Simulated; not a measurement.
IrBr2F

The calculation's input:

```
crystal:
  lattice:
    - [5.0913065404, 0.0, 0.0]
    - [0.0, 5.0913065404, 0.0]
    - [0.0, 0.0, 4.0903164737]
  atoms:
    - { symbol: Ir, position: [0.0, 0.0, 0.5], spin: 0.72 }
    - { symbol: Br, position: [0.0, 0.5, 0.5], spin: 0.16 }
    - { symbol: Br, position: [0.5, 0.0, 0.5], spin: 0.16 }
    - { symbol: F, position: [0.0, 0.0, 0.0] }
basis:
  ecutwfc: 420
kpoints:
  mp_grid: { grid: [8, 8, 10] }
  band_path:
    path:
      - [[0.0, 0.0, 0.0], [0.0, 0.5, 0.0], [0.5, 0.5, 0.0], [0.0, 0.0, 0.0], [0.0, 0.0, 0.5], [0.0, 0.5, 0.5], [0.5, 0.5, 0.5], [0.0, 0.0, 0.5]]
      - [[0.0, 0.5, 0.0], [0.0, 0.5, 0.5]]
      - [[0.5, 0.5, 0.0], [0.5, 0.5, 0.5]]
    npoints: 14
hamiltonian:
  xc: pbe
scf:
  occupations: { method: gaussian, width: 0.1 }
  n_extra_bands: 10
output:
  forces: true
  stress: true
  eigenvalues: true
  populations: true
  dos: { projected: true, de: 0.02, nscf_kmesh: { grid: [10, 10, 12] } }
  bader: true
  write_density: true
  write_potential: true
  elf: true
  volumetric_format: npy
magnetization:
  spin_polarized: true
```

Run with:

```sh
dft run input.yaml --threads 1 --pin off --max-ram 2560MiB --backend cpu --events-out ev --progress --plain --runs-dir out
```

Below, planes, directions and counts refer to the conventional cell (a = 5.09 Å, b = 5.09 Å, c = 4.09 Å, α = 90.00°, β = 90.00°, γ = 90.00°).

Space group P4/mmm; a generated structure, not necessarily the stable one; spin-polarised.

These are results of DFT PBE, scalar-relativistic, plane waves, PAW, not measurements.

Core electrons are frozen (PAW), and the valence fields are smoothed inside the atomic spheres.

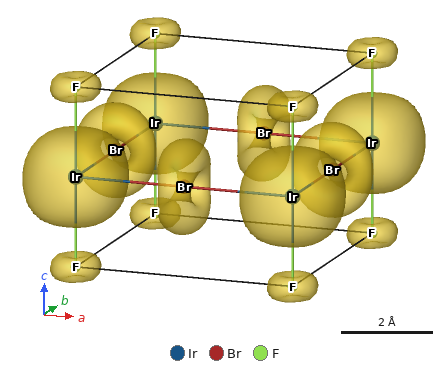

Figure 1. Isosurface of the magnetisation density (up minus down) at +0.03 e/Å³ (yellow), seen slightly off an axis. Sticks mark near contacts.

**Where is the spin, and how is it ordered?**

The spin density sits on Ir: +0.7 μB in one cell of 4 atoms, with smaller moments on Br (up to +0.15 μB): parallel moments, as they must be, since the calculation's own cell holds one magnetic site. The cell of the calculation (4 atoms) carries 1.4 μB of net spin moment.

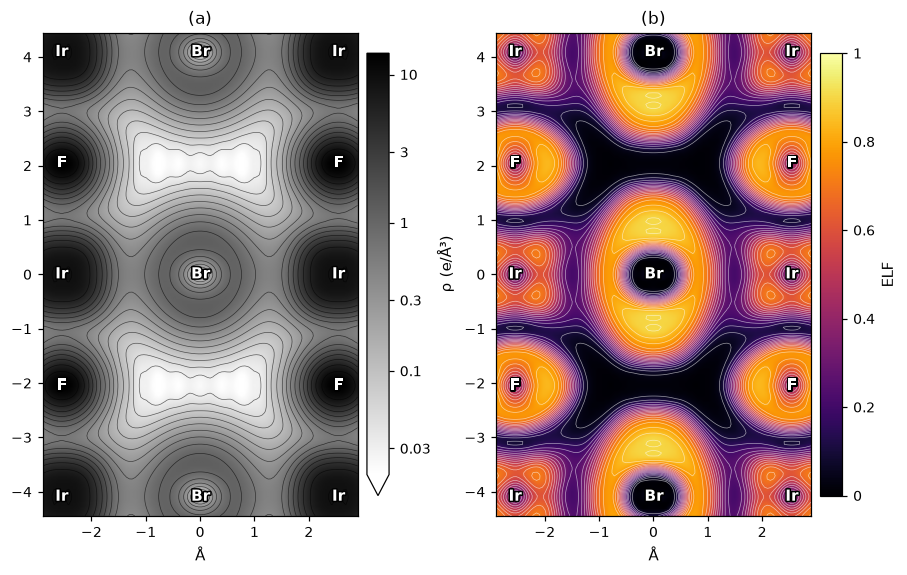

Figure 2. (a) valence pseudo-density; (b) electron localisation function on the (100) plane of the conventional cell.

**Describe what can be read from this map.**

The plane passes through Ir, Br and F nuclei.
Ir–F (2.05 Å): ρ is about 0.66 e/Å³ halfway; the ELF peaks at about 0.75 in the valence shell of F, 0.6 Å from its nucleus, and is about 0.10 at the midpoint (no shared electron pair shows on this line).
Ir–Br (2.55 Å): ρ at the midpoint is about 0.49 e/Å³; the ELF is about 0.35 at the midpoint.
Between the atoms the lowest density in this plane is 0.02 e/Å³.
The features right at Ir lie inside the PAW spheres, where the map follows smoothed inner orbitals and isn't to be read closely.

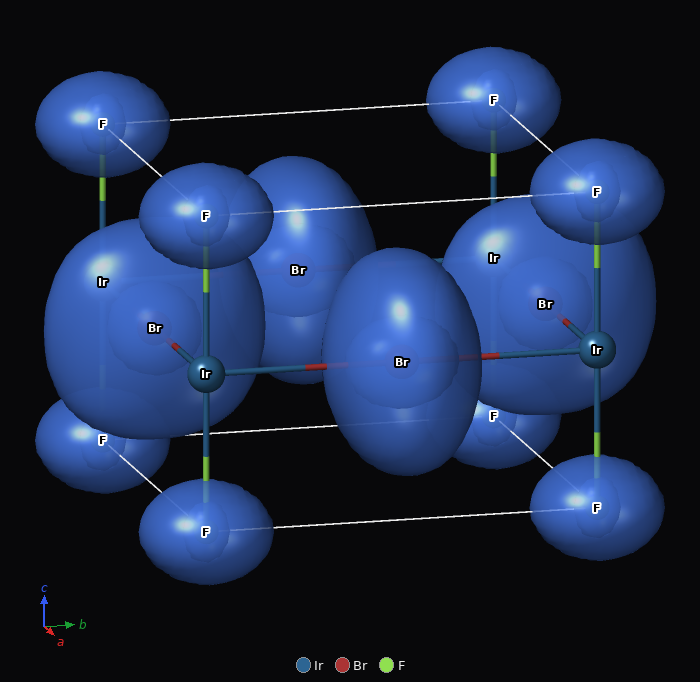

Figure 3. Isosurface of the ELF at 0.7 (blue), seen slightly off an axis. Only the valence region is drawn (cores and ρ < 0.01 e/Å³ removed). Sticks mark near contacts.

**Describe the localisation domains.**

At this value the surface marks out two regions wrapped around Br (the valence shell of each) and one region wrapped around F (its valence shell), counted in one cell of 4 atoms. Regions shared between cells count once.

**How much charge does the calculation move between the atoms?**

Electrons move from Ir towards Br and F. Bader charges: Ir +0.99, Br −0.19 and F −0.61 e.

**Does the calculation make it a metal, or give it a gap?**

It is metallic or semimetallic at this level of theory: no gap opens; semilocal functionals without U, or without the true magnetic order, often close the gap of such compounds.

Time and hardware: the PBE single point behind this (4 atoms in its input) needed 49 s (wall time) on one thread of AMD EPYC 9R45 (Zen 5), with a peak memory of 0.73 GiB. The host was shared with other jobs. The program was a development build.
